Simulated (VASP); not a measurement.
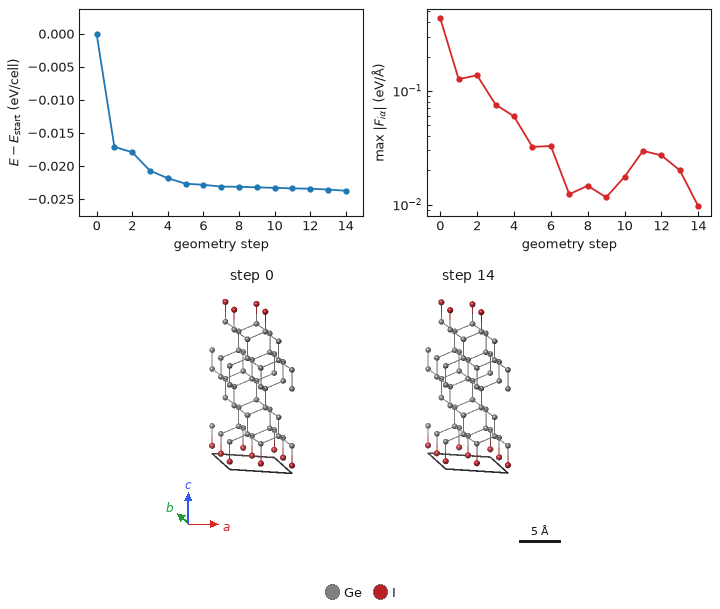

First and last geometry of a relaxation of a slab of composition Ge5I, with the history of the run. Style: ball-and-stick. Shown: the 2 × 2 repeat of the cell, outlined in the plane, without the vacuum, slightly off an axis.

The run lets the atoms move in a fixed cell.

Level of theory: Kohn-Sham DFT of a periodic cell, LDA, VASP PAW LDA potentials, recommended (VASP 6.6.1).

The input:
```
PREC = Accurate ; ENCUT = 520
EDIFF = 1E-7 ; ISMEAR = 0
SIGMA = 0.03 ; LREAL = False
LASPH = True ; NELM = 120
ALGO = Normal ; ISIF = 2
LWAVE = False ; LCHARG = False
LDIPOL = True ; IDIPOL = 3
DIPOL = 0.5 0.5 0.500 ; GGA = CA
IBRION = 2 ; NSW = 90
EDIFFG = -0.01 ; KPAR = 4
```

Command:
```bash
cat potpaw_LDA.64/Ge_d/POTCAR potpaw_LDA.64/I/POTCAR > POTCAR
mpirun -np 4 vasp_std > vasp.out
```

Question: What do the curves and the structures tell?

Answer: It converged. The energy falls by 23.7 meV per cell of the calculation in 14 geometry steps. Largest force component: 0.43 eV/Å at the start, 0.0096 eV/Å at the end. The largest moves relative to the layer's centre, 0.056 Å, are those of I atoms. Largest moves by element: I 0.056 Å, Ge 0.015 Å. The cell stays as it was. Among the contacts that change: Ge–I 2.550 → 2.509 Å, Ge–Ge 2.436 → 2.428 Å.

```json
{"step": "0", "E − E(0), meV/atom": "0.00", "largest force component, eV/Å": "0.4350"}
{"step": "1", "E − E(0), meV/atom": "-1.43", "largest force component, eV/Å": "0.1266"}
{"step": "2", "E − E(0), meV/atom": "-1.49", "largest force component, eV/Å": "0.1368"}
{"step": "3", "E − E(0), meV/atom": "-1.73", "largest force component, eV/Å": "0.0757"}
{"step": "4", "E − E(0), meV/atom": "-1.82", "largest force component, eV/Å": "0.0596"}
{"step": "5", "E − E(0), meV/atom": "-1.89", "largest force component, eV/Å": "0.0321"}
{"step": "6", "E − E(0), meV/atom": "-1.90", "largest force component, eV/Å": "0.0327"}
{"step": "7", "E − E(0), meV/atom": "-1.93", "largest force component, eV/Å": "0.0123"}
{"step": "8", "E − E(0), meV/atom": "-1.93", "largest force component, eV/Å": "0.0146"}
{"step": "9", "E − E(0), meV/atom": "-1.94", "largest force component, eV/Å": "0.0116"}
{"step": "10", "E − E(0), meV/atom": "-1.94", "largest force component, eV/Å": "0.0175"}
{"step": "11", "E − E(0), meV/atom": "-1.95", "largest force component, eV/Å": "0.0296"}
{"step": "12", "E − E(0), meV/atom": "-1.95", "largest force component, eV/Å": "0.0270"}
{"step": "13", "E − E(0), meV/atom": "-1.96", "largest force component, eV/Å": "0.0200"}
{"step": "14", "E − E(0), meV/atom": "-1.98", "largest force component, eV/Å": "0.0096"}
```

Time and hardware: the LDA relaxation behind this (12 atoms in its input) took 17 min of wall time on 4 MPI ranks of AMD EPYC 9R45 (Zen 5). The host was shared with other jobs, which can slow a run.
